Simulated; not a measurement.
# 1T-MgBr2 monolayer in a perpendicular field

What dipole does a perpendicular field induce in the 1T-MgBr2 monolayer, and does the gap follow? A positive field points along +c.

Main program and level: unnamed code; plane-wave DFT, PBE-D3(BJ), built-in PAW (set soft_1); PAW set soft_1.

## 1. The structure

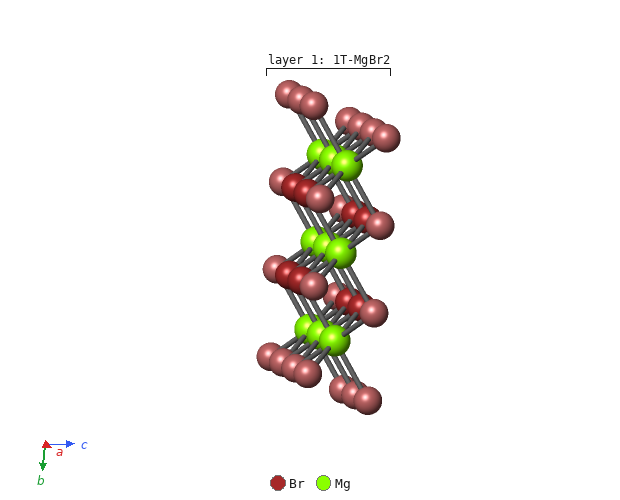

Start, viewed from the side, with the c axis across the page; bromine red, magnesium green. 2×2×1 cells are drawn. Some periodic images of atoms are drawn too.

The cell holds 3 atoms: 2 Br and 1 Mg. Cell: a = 3.880 Å, b = 3.880 Å, c = 35.976 Å, α = 90.0°, β = 90.0°, γ = 120.0°. Vacuum lies along c.

## 2. Relaxation

The starting cell is a guess, so the in-plane lattice and the atoms are relaxed first, with the slab cut off from its images along the normal.

Contents of input.yaml:

```yaml
crystal:
  lattice:
    - [3.88, 0.0, 0.0]
    - [-1.94, 3.3601785667, 0.0]
    - [0.0, 0.0, 35.9762123633]
  atoms:
    - { symbol: Br, position: [0.6666666667, 0.3333333333, 0.4655854216] }
    - { symbol: Mg, position: [0.0, 0.0, 0.5] }
    - { symbol: Br, position: [0.3333333333, 0.6666666667, 0.5344145784] }
  periodic: [true, true, false]
kpoints:
  mp_grid: { grid: [12, 12, 1] }
hamiltonian:
  xc: pbe
  dispersion: d3bj
  pseudopotentials: { kind: paw, paw: { folder: soft_1 } }
scf:
  occupations: { method: fermi_dirac, width: 0.05 }
  convergence: { dr2_threshold: 1.0e-09 }
relax:
  f_tol: 0.004
  max_steps: 90
  cell: {}
output:
  write_potential: true
  write_density: true
  volumetric_format: npy
```

On the command line:

```
dft run input.yaml --threads 2 --pin off --max-ram 3072MiB --backend cpu --events-out ev --progress --plain --runs-dir out
```

Planned after this: single point, field 0; atoms held, field 0.1 V/Å; atoms held, field -0.1 V/Å; response, atoms held. Settings of the main run: cutoff 420 eV, 12×12×1 k-mesh, smearing width 0.02585 eV, 1 layers, stack 1T-MgBr2 monolayer, PAW set soft 1.

What does the calculation give for the gap without field; and equivalent conductor thickness, atoms held?

The induced dipole equals that of a perfect conductor 4.40 Å thick, while the outer atoms lie 3.03 Å apart; an out-of-plane ε follows only once a thickness t is chosen, by 1 − 1/ε = 4.40 Å / t. The gap stays within 0.01 eV of 4.85 eV over the fields run, up to 0.1 V/Å in size. Semilocal functionals give gaps that are too small, and excitons are not included.

| Property | Result |
| --- | --- |
| gap without field | 4.85 eV |
| ionisation energy, upper face | 7.33 eV |
| electron affinity, upper face | 2.48 eV |
| equivalent conductor thickness, atoms held | 4.40 Å |

Spin-orbit coupling is left out.

Wall times in the study that this comes from, which may hold more runs than are used here (PBE-D3(BJ), MgBr2, 3 atoms, k-mesh 12×12×1, cutoff 420 eV), all on 2 threads of Arm Neoverse V2, shared host:

| run | runs | wall time |
| --- | --- | --- |
| cell relaxation | 1 | 23 s |
| SCF, bands and DOS | 1 | 6.7 s |
| SCF and bands | 2 | 6.8 to 7.2 s each |

[Logs are printed without paths, hosts, clocks, repeated set-up lines and the standing remarks that a program may print on its own settings, such as how far it seeks lower states.]

[Hosts, paths, dates, database ids (printed as entryN), source tags and the programs' standing remarks are cut or masked in the printed files.]

[Maps of the electrostatic potential energy from the program leave out the sawtooth potential of an applied field or a dipole correction, so their vacuum need not be flat; planar profiles and work functions include it.]
